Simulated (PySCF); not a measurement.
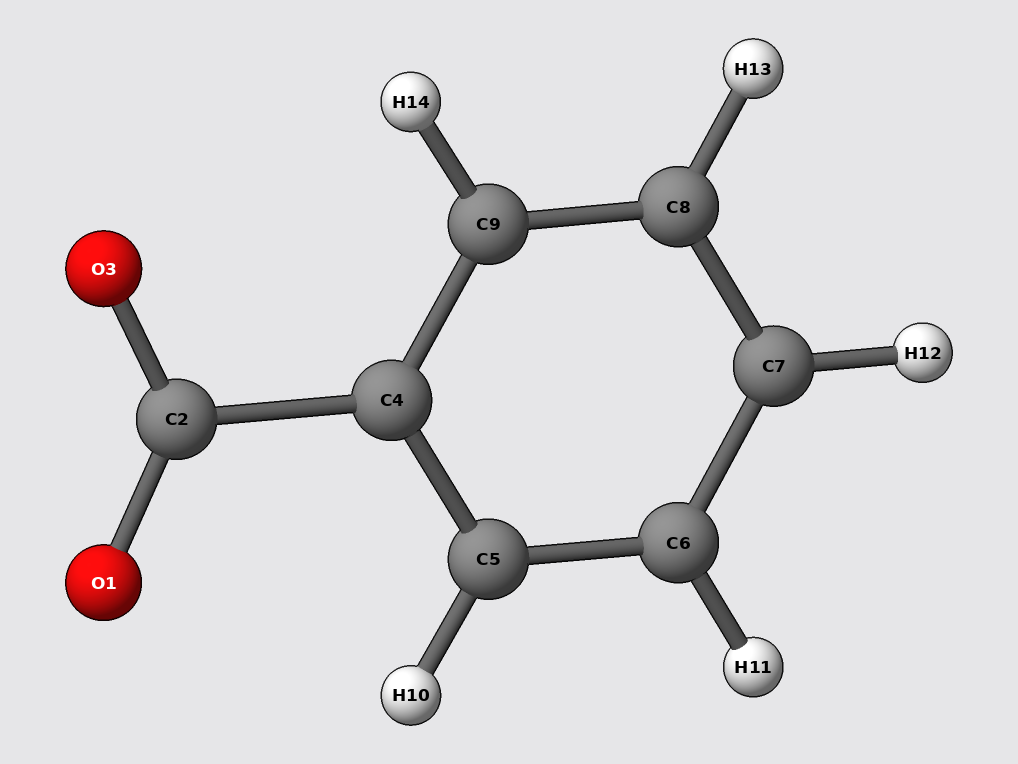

The questions are on isotropic NMR shieldings of the C atoms. The species has charge −1 and is a spin singlet. Geometry: an end point of a reaction path computed with GFN2-xTB. Properties computed with GIAO PBE0/pcSseg-1 NMR shielding, non-relativistic, gas phase (PySCF 2.14.0).

### Which C atom is the most shielded (lowest chemical shift)?

C7 (60.3 ppm).

### Which C atom is the least shielded (highest chemical shift)?

C2 (21.8 ppm).

### How wide is the range of C shifts?

38.5 ppm.

Give the isotropic NMR shieldings of the C atoms atom by atom.

```json
{"atom": "C2", "σ (ppm)": "21.8"}
{"atom": "C4", "σ (ppm)": "31.1"}
{"atom": "C5", "σ (ppm)": "51.4"}
{"atom": "C6", "σ (ppm)": "58.4"}
{"atom": "C7", "σ (ppm)": "60.3"}
{"atom": "C8", "σ (ppm)": "58.4"}
{"atom": "C9", "σ (ppm)": "51.4"}
```

Run time: the PBE0/pcSseg-1 NMR shielding run behind this (14 atoms in its input) took 41 s of wall time on one thread of Intel Xeon at 2.5 GHz, with a peak memory of 0.83 GiB. The host was shared with other jobs, which can slow a run.
